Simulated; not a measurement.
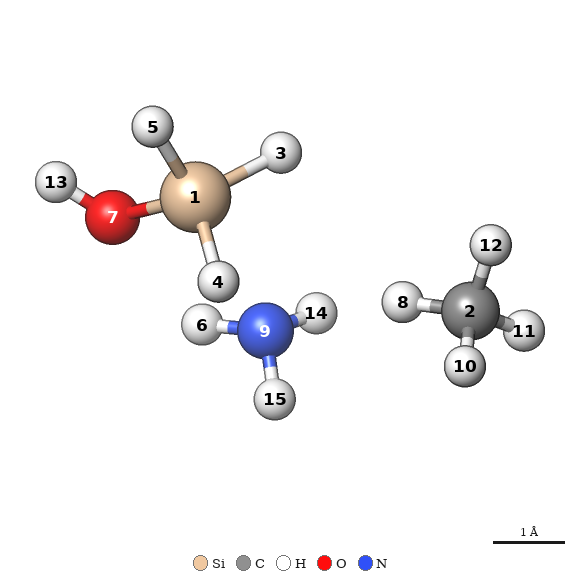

The atoms are numbered. The computed structure is the end point of a PBE0-D4/def2-TZVP optimisation.

What are the angles H3–Si1–O7, H4–Si1–O7, H5–Si1–O7, Si1–O7–H13?

```
     angle  degrees
 H3–Si1–O7    112.9
 H4–Si1–O7    112.9
 H5–Si1–O7    105.0
Si1–O7–H13    113.4
```

Timing: a run of the PBE0-D4/def2-TZVP calculation behind this (15 atoms in its input) took 81 s on 8 threads of Arm Neoverse V2. The host was shared, so the time is rough. The program was a development build.
